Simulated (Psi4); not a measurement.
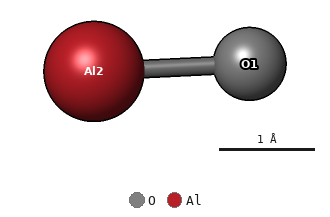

Figure 1. The input geometry (ball-and-stick view, seen at a tilt; atoms are numbered from 1 in the order of the input). Sticks mark near contacts.

# Run report: AlO, single-point calculation

- system: AlO (oxoaluminum), multiplicity 2
- method: MP2/def2-TZVPP, UHF (Psi4 1.11)

The run did not end well. The geometry was optimised with PBE/def2-SVP.

Log:
```
Psi4 1.11 release

    SCF Algorithm Type (re)set to DF.

   => Loading Basis Set <=

    Name: DEF2-TZVPP
    Role: ORBITAL
    Keyword: BASIS

         ---------------------------------------------------------
                                   SCF
                              UHF Reference
                        1 Threads,   1525 MiB Core
         ---------------------------------------------------------

  ==> Geometry <==

    Molecular point group: c2v
    Full point group: C_inf_v

    Geometry (in Angstrom), charge = 0, multiplicity = 2:

       Center              X                  Y                   Z               Mass
    ------------   -----------------  -----------------  -----------------  -----------------
         O            0.000000000000     0.000000000000    -1.033447448457    15.994914619570
         AL           0.000000000000     0.000000000000     0.612637551543    26.981538530000

  Running in c2v symmetry.

  Rotational constants: A = ************  B =      0.61955  C =      0.61955 [cm^-1]
  Rotational constants: A = ************  B =  18573.53713  C =  18573.53713 [MHz]
  Nuclear repulsion =   33.433528590370479

  Charge       = 0
  Multiplicity = 2
  Electrons    = 21
  Nalpha       = 11
  Nbeta        = 10

  ==> Algorithm <==

  SCF Algorithm Type is DF.
  DIIS enabled.
  MOM disabled.
  Fractional occupation disabled.
  Guess Type is SAP.
  Energy threshold   = 1.00e-08
  Density threshold  = 1.00e-06
  Integral threshold = 1.00e-12

  ==> Primary Basis <==

  Basis Set: DEF2-TZVPP
    Blend: DEF2-TZVPP
    Number of shells: 25
    Number of basis functions: 73
    Number of Cartesian functions: 84
    Spherical Harmonics?: true
    Max angular momentum: 3

   => Loading Basis Set <=

    Name: (DEF2-TZVPP AUX)
    Role: JKFIT
    Keyword: DF_BASIS_SCF

  ==> Integral Setup <==

  DFHelper Memory: AOs need 0.010 GiB; user supplied 1.118 GiB.
  SCF_SUBTYPE=INCORE selected. In-core MEM_DF algorithm will be used.
  Using in-core AOs.

  ==> MemDFJK: Density-Fitted J/K Matrices <==

    J tasked:                   Yes
    K tasked:                   Yes
    wK tasked:                   No
    Memory [MiB]:              1144
    Algorithm:                 Core
    Schwarz Cutoff:           1E-12
    Mask sparsity (%):       0.2252
    Fitting Condition:        1E-10

   => Auxiliary Basis Set <=

  Basis Set: (DEF2-TZVPP AUX)
    Blend: DEF2-UNIVERSAL-JKFIT
    Number of shells: 63
    Number of basis functions: 205
    Number of Cartesian functions: 248
    Spherical Harmonics?: true
    Max angular momentum: 4

  Minimum eigenvalue in the overlap matrix is 5.7802235205E-03.
  Reciprocal condition number of the overlap matrix is 1.3979516400E-03.
    Using symmetric orthogonalization.

  ==> Pre-Iterations <==

  ==> SAP guess <==

   => Molecular Quadrature <=

    Radial Scheme          =       TREUTLER
    Pruning Scheme         =           NONE
    Nuclear Scheme         =       TREUTLER

    Blocking Scheme        =         OCTREE
    BS radius alpha        =              1
    Pruning alpha          =              1
    Radial Points          =             75
    Spherical Points       =            302
    Total Points           =          43441
    Total Blocks           =            406
    Max Points             =            256
    Max Functions          =             72
    Weights Tolerance      =       1.00E-15

   -------------------------------------------------------
    Irrep   Nso     Nmo     Nalpha   Nbeta   Ndocc  Nsocc
   -------------------------------------------------------
     A1        32      32       7       6       6       1
     A2         7       7       0       0       0       0
     B1        17      17       2       2       2       0
     B2        17      17       2       2       2       0
   -------------------------------------------------------
    Total      73      73      11      10      10       1
   -------------------------------------------------------

  ==> Iterations <==

                           Total Energy        Delta E     RMS |[F,P]|

   @DF-UHF iter   1:  -316.24413950943415   -3.16244e+02   2.94101e-02 DIIS/ADIIS
   @DF-UHF iter   2:  -314.24257940003309    2.00156e+00   5.13981e-02 DIIS/ADIIS/DAMP=30%
   @DF-UHF iter   3:  -314.68588249781806   -4.43303e-01   6.16072e-03 DIIS/ADIIS/DAMP=30%
   @DF-UHF iter   4:  -316.28431384504893   -1.59843e+00   8.74483e-03 DIIS/ADIIS/DAMP=30%
   @DF-UHF iter   5:  -316.50693502928726   -2.22621e-01   4.91038e-03 DIIS/ADIIS/DAMP=30%
   @DF-UHF iter   6:  -316.63512992518400   -1.28195e-01   2.93222e-03 DIIS/ADIIS/DAMP=30%
   @DF-UHF iter   7:  -316.69199084733123   -5.68609e-02   1.48748e-03 DIIS/ADIIS/DAMP=30%
   @DF-UHF iter   8:  -316.74650530409963   -5.45145e-02   1.31920e-03 DIIS/ADIIS/DAMP=30%
   @DF-UHF iter   9:  -316.73868344429451    7.82186e-03   6.06946e-04 DIIS/ADIIS/DAMP=30%
   @DF-UHF iter  10:  -316.74784456993189   -9.16113e-03   3.01216e-04 DIIS/ADIIS/DAMP=30%
[... 130 lines of further cycles ...]
   @DF-UHF iter 141:  -316.76160315754640   -8.79961e-04   3.86394e-04 DIIS/ADIIS/DAMP=30%
   @DF-UHF iter 142:  -316.76191616933227   -3.13012e-04   3.63809e-04 DIIS/ADIIS/DAMP=30%
   @DF-UHF iter 143:  -316.76193325993336   -1.70906e-05   3.59345e-04 DIIS/ADIIS/DAMP=30%
   @DF-UHF iter 144:  -316.76232055334503   -3.87293e-04   3.70001e-04 DIIS/ADIIS/DAMP=30%
   @DF-UHF iter 145:  -316.75923469808845    3.08586e-03   4.10522e-04 DIIS/ADIIS/DAMP=30%
   @DF-UHF iter 146:  -316.76103275408781   -1.79806e-03   2.96966e-04 DIIS/ADIIS/DAMP=30%
   @DF-UHF iter 147:  -316.76227076612605   -1.23801e-03   2.39927e-04 DIIS/ADIIS/DAMP=30%
   @DF-UHF iter 148:  -316.76453891274986   -2.26815e-03   1.93314e-04 DIIS/ADIIS/DAMP=30%
   @DF-UHF iter 149:  -316.76139940735436    3.13951e-03   2.99446e-04 DIIS/ADIIS/DAMP=30%
   @DF-UHF iter 150:  -316.76103045789017    3.68949e-04   3.57403e-04 DIIS/ADIIS/DAMP=30%

PsiException: Could not converge SCF iterations in 150 iterations.

  Failed to converge.

psi4.driver.p4util.exceptions.SCFConvergenceError: Could not converge SCF iterations in 150 iterations.

Printing out the relevant lines from the Psithon --> Python processed input file:
    core.set_global_option("NUM_FROZEN_DOCC", 6)
    core.set_global_option("MAXITER", 150)
    core.set_global_option("DAMPING_PERCENTAGE", 30)
    core.set_global_option("GUESS", "sap")
    core.set_global_option("D_CONVERGENCE", 1e-06)
--> energy('mp2')

!-------------------------------------------------------!
!                                                       !
!  Could not converge SCF iterations in 150 iterations. !
!                                                       !
!-------------------------------------------------------!

    Psi4 run time: 0:00:04.76
```

This output came from the following input.

Input (calc.in):
```
memory 1600 MB

molecule molecule1 {
  0 2
  O
  Al 1 1.646085
  units angstrom
}

set globals {
  basis              def2-TZVPP
  reference          uhf
  num_frozen_docc    6
  maxiter            150
  damping_percentage 30
  guess              sap
  d_convergence      1e-06
}

energy('mp2')
```

Launch command:
```bash
psi4 calc.in calc.out -n 1
```

Outcome:

| quantity | value |
| --- | --- |
| outcome | not converged |
| hardware | 1 thread of Intel Xeon @ 2.50GHz (Skylake/Cascade Lake), 12 GiB of memory available, shared host |
| wall time | 6.9 s |
| peak memory | 0.2 GiB |

Diagnosis:

The run did not converge: “Could not converge SCF iterations in 150 iterations.” Its last values are not results.
